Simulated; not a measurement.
**Strength of the Ga–H bond: C2H7GaO → C2H6GaO + H**

Species: C2H7GaO `C[O][GaH][CH3]`, singlet; C2H6GaO `C[O][Ga][CH3]`, doublet; H atom, doublet. 

Shapes, held fixed at every level: PBE0-D4/def2-TZVP. Flexible molecules stand in one conformer, not always the lowest. Programs: an electronic-structure code. The zero-point and thermal change to 298 K, harmonic and unscaled (PBE0-D4/def2-TZVP), is -14.5 kJ/mol.

| level | kind | ΔH(298 K) (kJ/mol) | less CCSD(T)/def2-TZVPP | core time (sum over the molecules) |
| --- | --- | --- | --- | --- |
| HF/def2-TZVPP | Hartree–Fock | +251.0 | -85.1 | – |
| SPW92/def2-TZVPP | LDA | +352.8 | +16.7 | 14 s |
| PBE-D4/def2-TZVPP | GGA | +311.6 | -24.5 | 24 s |
| r2SCAN-D4/def2-TZVPP | meta-GGA | +320.1 | -16.0 | 49 s |
| B3LYP-D4/def2-TZVPP | global hybrid | +325.1 | -11.0 | 41 s |
| r2SCAN0-D4/def2-TZVPP | global hybrid | +323.3 | -12.8 | 54 s |
| MP2/def2-TZVPP | perturbation theory | +326.9 | -9.2 | – |
| CCSD(T)/def2-TZVPP | coupled cluster or CI | +336.1 | 0.0 | 1.5 h |

The highest level, CCSD(T)/def2-TZVPP, gives ΔH(298 K) = +336.1 kJ/mol; the levels span +251.0 to +352.8. The column of differences is taken from that level and isn't an error. Hartree–Fock misses the correlation of the pair that is broken and comes out low. No measured value is set beside it here. Open shells run unrestricted unless RO is named. Relativity is left out for Ga unless named. Correlated rows may include outer-core shells of Ga, which these sets cover unevenly. Core time is wall time times threads, on shared x86 and Arm servers, and rough.

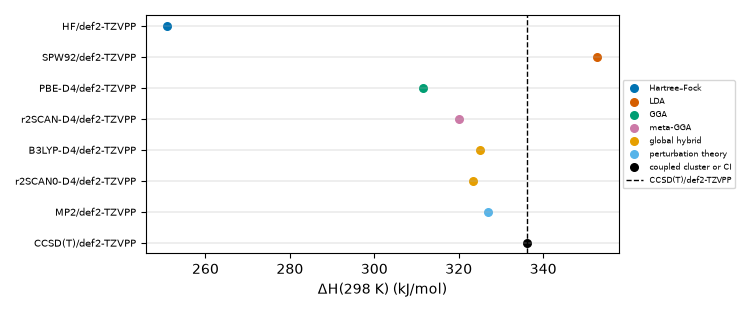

The values of the table, level by level.

Cost: 21 timed runs behind this (inputs of 10 to 11 atoms) needed 1.2 s to 17 min of wall time each (median 4.9 s), on 4 threads of Arm Neoverse V2 or Intel Xeon Platinum 8488C (where recorded). Of these: PBE-D4/def2-TZVPP single point (3 runs), 2 to 3.4 s each; r2SCAN-D4/def2-TZVPP single point (3 runs), 3.1 to 7.5 s each; r2SCAN0-D4/def2-TZVPP single point (3 runs), 4.9 to 8.5 s each; CCSD(T)/def2-TZVPP single point (4 runs), 2.7 to 17 min each. This isn't a like-for-like benchmark. Some hosts were shared with other jobs. The program was a development build.
